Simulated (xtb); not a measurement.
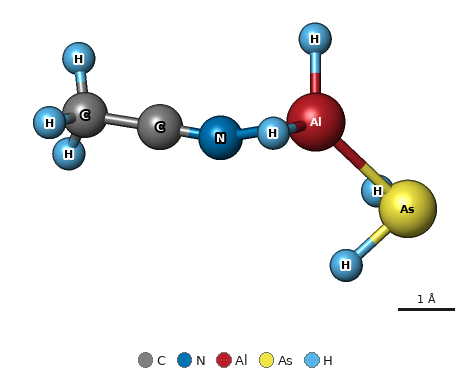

Fig. 1: The input geometry (ball-and-stick view, seen at a tilt). Sticks mark near contacts. Bond lengths as drawn: Al–As 2.41 Å, Al–H 1.58 Å, Al–N 2.00 Å, As–H 1.52 Å, C–C 1.43 Å, C–H 1.09 Å and C–N 1.15 Å.

Run report: C2H7AlAsN, energy and gradient calculation

- system: C2H7AlAsN
- method: GFN-FF (xtb 6.7.1)

The geometry comes from this level: GFN2-xTB.

## Input (input.xyz)
```
12
start
C     -0.393870    -1.416150     2.207850
C     -0.166670    -0.637140     1.036430
N      0.007330    -0.024340     0.080970
Al     0.618890     1.523920    -1.023690
As     0.068580     1.167360    -3.345810
H     -0.915320    -2.337720     1.947870
H      0.562440    -1.658270     2.671640
H     -0.998380    -0.841960     2.910400
H     -0.229150     2.480810    -0.102670
H      2.077940     1.300970    -0.471110
H     -1.259530     0.668180    -2.801470
H      0.627730    -0.225640    -3.110410
```

Machine: 1 thread of AMD EPYC (Zen 5), 192 GiB of memory available, shared host.

Launched with:
```bash
xtb input.xyz --gff --grad > run.log 2> xtb.err
```

## Output
```
* xtb version 6.7.1
   ID    Z sym.   atoms
    1    6 C      1, 2
    2    7 N      3
    3   13 Al     4
    4   33 As     5
    5    1 H      6-12

           -------------------------------------------------
          |                Calculation Setup                |
           -------------------------------------------------

          program call               : xtb input.xyz --gff --grad
          coordinate file            : input.xyz
          omp threads                :                     1

          ==================== Thresholds ====================
          CN  :   150.00000
          rep :   500.00000
          disp:  2500.00000
          HB1 :   250.00000
          HB2 :   450.00000

          Pauling EN used:
          Z : 1  EN :  2.20
          Z : 6  EN :  2.55
          Z : 7  EN :  3.04
          Z :13  EN :  1.61
          Z :33  EN :  2.18
          electric field strengths (au): 0.000

           -------------------------------------------------
          |           Force Field Initialization            |
           -------------------------------------------------

          distances ...
          ----------------------------------------
          generating topology and atomic info file ...
          pair mat ...
          computing topology distances matrix with Floyd-Warshall algo ...
          making topology EEQ charges ...
          #fragments for EEQ constrain: 1
          ----------------------------------------
          generating topology and atomic info file ...
          pair mat ...
          computing topology distances matrix with Floyd-Warshall algo ...
          making topology EEQ charges ...
          #fragments for EEQ constrain: 1
          rings ...
          # BATM   42
          # H in HB   4

  atom   neighbors  erfCN metchar sp-hybrid imet pi  qest     coordinates
    1  C       4    3.49   0.00         3    0    0  -0.051   -0.744306   -2.676136    4.172232
    2  C       2    1.93   0.00         1    0    1   0.025   -0.314961   -1.204020    1.958569
    3  N       2    1.90   0.00         1    0    1  -0.266    0.013852   -0.045996    0.153011
    4  Al      4    3.45   0.09         3    1    0   0.145    1.169533    2.879791   -1.934494
    5  As      3    2.77   0.01         3    0    0   0.043    0.129597    2.205991   -6.322665
    6  H       1    0.97   0.00         0    0    0   0.036   -1.729704   -4.417651    3.680941
    7  H       1    0.97   0.00         0    0    0   0.036    1.062858   -3.133676    5.048668
    8  H       1    0.97   0.00         0    0    0   0.036   -1.886665   -1.591074    5.499859
    9  H       1    0.96   0.01         0    0    0  -0.004   -0.433031    4.688051   -0.194018
   10  H       1    0.96   0.01         0    0    0  -0.004    3.926738    2.458477   -0.890269
   11  H       1    0.97   0.00         0    0    0   0.002   -2.380167    1.262677   -5.294011
   12  H       1    0.97   0.00         0    0    0   0.002    1.186238   -0.426398   -5.877823

          #atoms :   12
          #bonds :   11
          #angl  :   17
          #tors  :   9
          #nmol  :   1
          #optfrag :   1
           -------------------------------------------------
          |                   G F N - F F                   |
          |          A general generic force-field          |
          |                  Version 1.0.3                  |
           -------------------------------------------------
          Number of HB bonds (bound hydrogen)     48
          Number of HB bonds (unbound hydrogen)   24
          Number of XB bonds                      0

 E+G (total)                   0 d,  0 h,  0 min,  0.000 sec
 distance/D3 list               ...        0 min,  0.000 sec (  0.908%)
 non bonded repulsion           ...        0 min,  0.000 sec ( 15.185%)
 dCN                            ...        0 min,  0.000 sec (  3.201%)
 EEQ energy and q               ...        0 min,  0.000 sec (  6.903%)
 D3                             ...        0 min,  0.000 sec ( 15.399%)
 EEQ gradient                   ...        0 min,  0.000 sec (  2.501%)
 bonds                          ...        0 min,  0.000 sec (  8.489%)
 bend and torsion               ...        0 min,  0.000 sec ( 12.548%)
 bonded ATM                     ...        0 min,  0.000 sec (  6.138%)
 HB/XB (incl list setup)        ...        0 min,  0.000 sec ( 21.495%)

         :::::::::::::::::::::::::::::::::::::::::::::::::::::
         ::                     SUMMARY                     ::
         :::::::::::::::::::::::::::::::::::::::::::::::::::::
         :: total energy              -1.553227903785 Eh    ::
         :: gradient norm              0.146604070084 Eh/a0 ::
         ::.................................................::
         :: bond energy               -1.610243030239 Eh    ::
         :: angle energy               0.003025528248 Eh    ::
         :: torsion energy             0.000095156286 Eh    ::
         :: repulsion energy           0.083170351053 Eh    ::
         :: electrostat energy        -0.024520366910 Eh    ::
         :: dispersion energy         -0.005504257565 Eh    ::
         :: HB energy                 -0.000000008147 Eh    ::
         :: XB energy                  0.000000000000 Eh    ::
         :: bonded atm energy          0.000748723489 Eh    ::
         :: external energy            0.000000000000 Eh    ::
         :: add. restraining           0.000000000000 Eh    ::
         :: total charge               0.000000000000 e     ::
         :::::::::::::::::::::::::::::::::::::::::::::::::::::

           -------------------------------------------------
          |                Property Printout                |
           -------------------------------------------------

molecular dipole:
                 x           y           z       tot (Debye)
 q only:        0.117       0.323      -0.258       1.091

           -------------------------------------------------
          | TOTAL ENERGY               -1.553227903785 Eh   |
          | GRADIENT NORM               0.146604070084 Eh/α |
           -------------------------------------------------
########################################################################
[WARNING] Runtime exception occurred
-1- gfnff_setup: Could not read topology file.
########################################################################

------------------------------------------------------------------------
------------------------------------------------------------------------
 total:
 *  cpu-time:     0 d,  0 h,  0 min,  0.002 sec
 * ratio c/w:     0.999 speedup
 SCF:
 *  cpu-time:     0 d,  0 h,  0 min,  0.000 sec
 * ratio c/w:     0.996 speedup
```

## Key numbers

```csv
quantity,value
outcome,converged
total energy,−1.553228 hartree
dispersion energy,−0.005504 hartree
largest force,5.542 eV/Å
dipole moment,1.09 D
peak memory,0.072 GiB
```
